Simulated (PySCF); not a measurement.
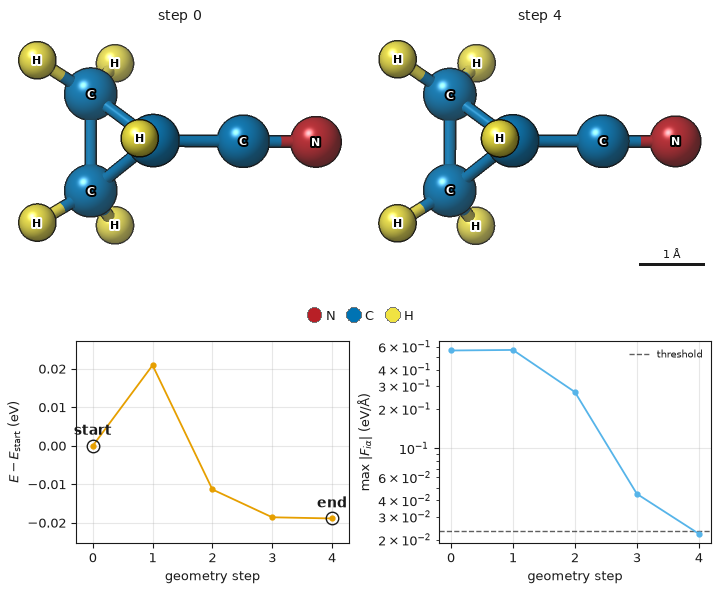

First and last geometry of a relaxation of C$_{4}$H$_{5}$N, with the history of the run. The picture is a ball-and-stick view, seen face on.

The start comes from MMFF94s.

All numbers below come from PySCF 2.14.0, density-fitted response routines, PBE0-D3(BJ)/def2-SVP geometry optimisation, gas phase. 

What do the curves and the structures tell?

Answer. It converged. Over 4 geometry steps the energy falls by 0.019 eV. Largest force component: 0.56 eV/Å at the start, 0.022 eV/Å at the end. The atom that moves furthest after the best rigid fit is an H atom (0.025 Å). By element the largest moves are H 0.025 Å, C 0.020 Å, N 0.011 Å. Among the contacts that change: C–C 1.501 → 1.489 Å, C–H 1.084 → 1.092 Å. The run took of the order of 23 core-seconds on a shared host.
